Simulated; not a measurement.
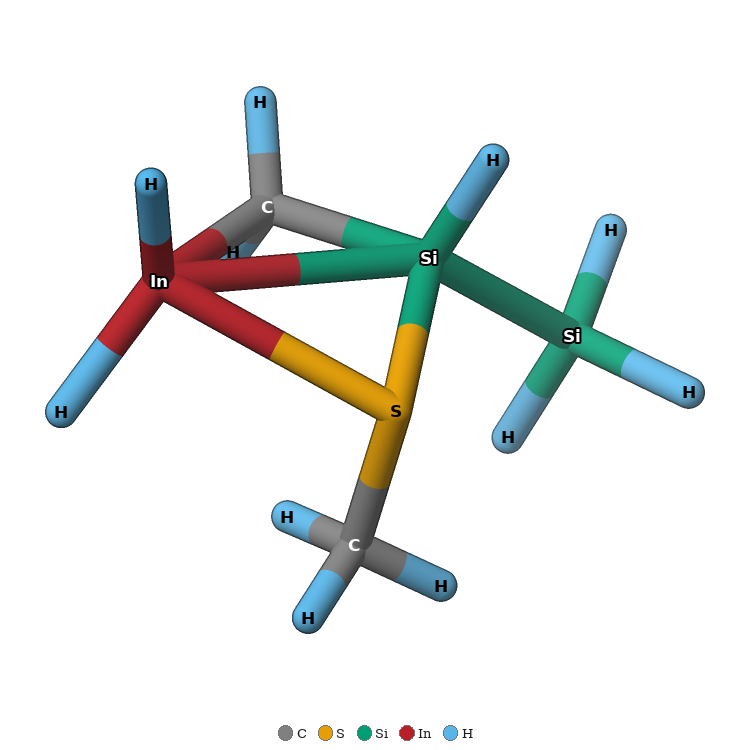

Computed geometry: PBE0-D4/def2-TZVP optimisation. No frequency run is at hand to confirm it as a minimum. Level of theory: RKS PBE-D4/def2-TZVPP, core potentials on In.

> Give the HOMO–LUMO gap at this level.

4.34 eV.

> Estimate the HOMO energy (Kohn–Sham orbital).

−5.90 eV.

> Estimate the vertical ionisation energy.

8.30 eV.

> Estimate the dispersion correction.

−54.7 kJ/mol.

Timing: of two timed runs behind this, the shorter took 3.3 s of wall time and the longer 9 s, on one NVIDIA H100 GPU, with 2 threads of AMD EPYC 7R13. Shared hosts and GPUs; development build.
